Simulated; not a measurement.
# Cl$_{3}$GaH$_{2}$Si: what the fields show

Input

```
basis:
  gaussian:
    orbitals: def2-TZVPD
crystal:
  periodic: [false, false, false]
  atoms:
    - {symbol: Cl, position_ang: [-0.197682, 2.211350, -0.547365]}
    - {symbol: Cl, position_ang: [-0.783791, -2.390872, 1.404113]}
    - {symbol: Cl, position_ang: [-2.580475, 0.103050, 3.353619]}
    - {symbol: Ga, position_ang: [-1.751148, -0.448220, 1.425301]}
    - {symbol: Si, position_ang: [-1.880374, 0.986893, -0.530071]}
    - {symbol: H, position_ang: [-3.088826, 1.842518, -0.463172]}
    - {symbol: H, position_ang: [-1.886811, 0.172234, -1.768301]}
magnetization:
  spin_polarized: false
hamiltonian:
  xc: pbe0
output: {forces: true, orbitals: {seedname: orbitals}}
```

Launched as:

```sh
dft run input.yaml --threads 2 --pin off --max-ram 4350MiB --events-out events.jsonl --progress --plain --runs-dir runs
```

Geometry: B3LYP/6-31G*.

Level of theory: isolated molecule in a Gaussian basis; Kohn-Sham density functional theory, functional PBE0.

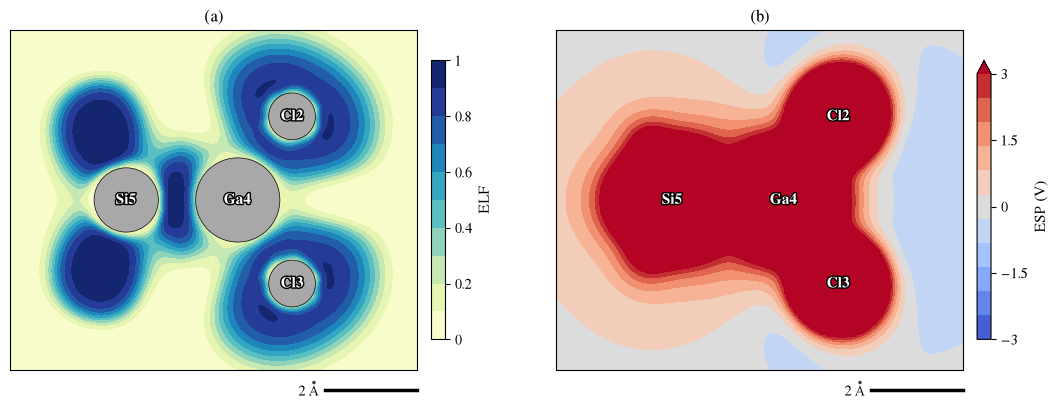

Figure 1. (a) electron localisation function; (b) electrostatic potential on the plane of atoms Cl2, Ga4 and Si5. Grey discs cover the atomic cores in the ELF map.

What does the map show?

Answer.
- The plane passes through Cl, Ga and Si nuclei.
- Ga–Cl (2.17 Å): the ELF peaks at about 0.80 in the valence shell of Cl, 0.8 Å from its nucleus, and is about 0.60 at the midpoint.
- Ga–Si (2.43 Å): the ELF peaks at about 0.95 between the atoms: localised, covalent bonding.
- The ELF also peaks beside Cl3 and Cl2, away from the bonds: lone-pair regions.
- In this plane, outside the dense part of the molecule, the potential is most negative (−0.6 V) near Cl2 and Cl3.

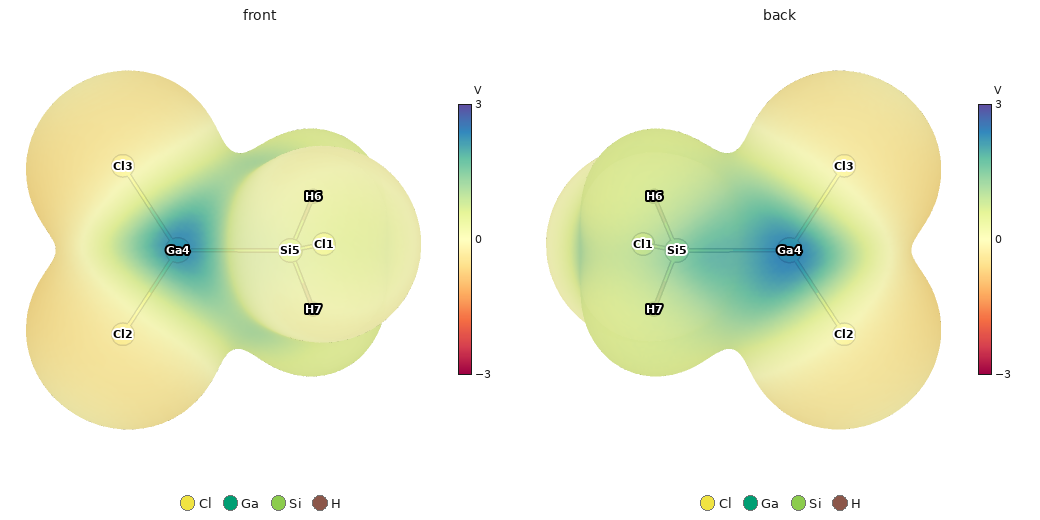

Figure 2. The molecular electrostatic potential painted on the density surface at 0.001 e/bohr³, seen from the front and from behind; the colour scale runs from red (negative) to blue (positive).

Describe the electrostatic potential map.

Answer. The most negative region (about −0.6 V) lies over Cl2 and Cl3, the most positive (about +2.3 V) over Ga4.

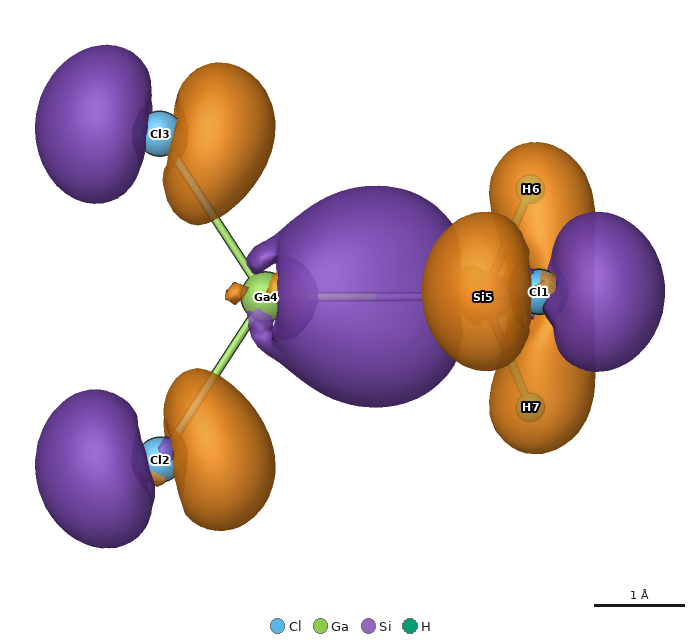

Figure 3. The HOMO at ±0.1 Å⁻³ᐟ² (orange and purple are the two phases), seen across its widest extent.

Where does this orbital lie, and at what energy?

Answer. Its weight (Hirshfeld) is mainly on Si5 (about 20 %), Ga4 (about 20 %), Cl1 (about 20 %), Cl2 (about 15 %) and Cl3 (about 15 %). Its energy is −8.43 eV.

The run behind this (7 atoms in its input) needed 19 s of wall time on 2 threads of Arm Neoverse V2. The host was shared with other jobs. The program was a development build.
